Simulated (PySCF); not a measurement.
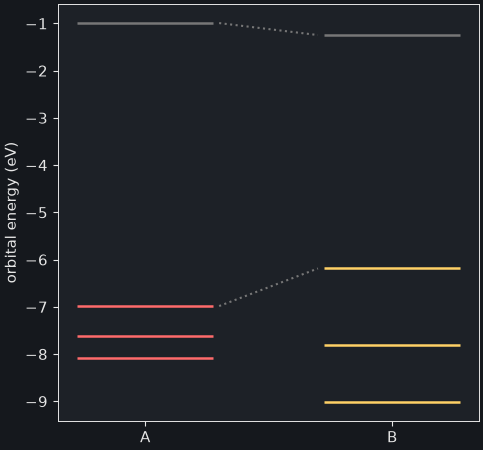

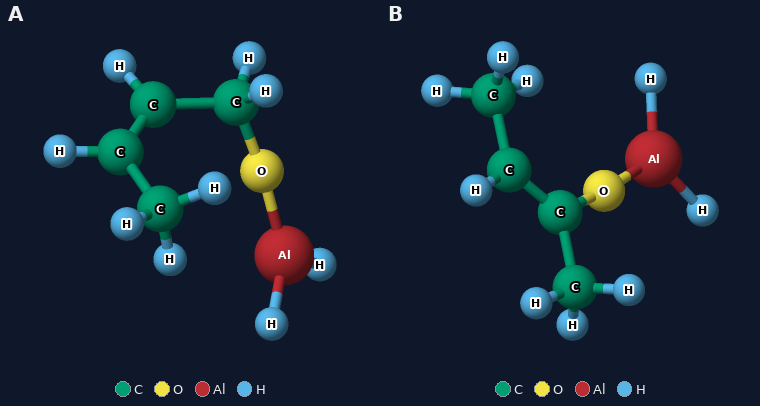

Related molecules: A is C₄H₉AlO, SMILES C/C=C\C[O][AlH2], singlet; B is C₄H₉AlO, SMILES C/C=C(/C)[O][AlH2], singlet. Frontier orbital energies, B3LYP/def2-SVPD with PySCF 2.14.0, at a GFN2-xTB geometry (no frequency check); drawn are at most three filled levels and, in grey, the LUMO with any level within 0.03 eV of it; dotted lines join the HOMOs and the LUMOs.

What does the change do to the frontier levels?

From A to B the HOMO rises by 0.80 eV and the LUMO falls by 0.25 eV, so the separation goes from 5.99 to 4.94 eV.

Limits of at least one run: one conformer of a flexible molecule; the tight-binding geometry is rougher than a DFT one and adds to the error.

Time and hardware: of two timed runs behind this (TDDFT B3LYP/def2-SVPD; inputs of 15 atoms), the shorter took 27 s of wall time and the longer 29 s, on one thread of Arm Neoverse V2. The hosts were shared, so the times are rough.
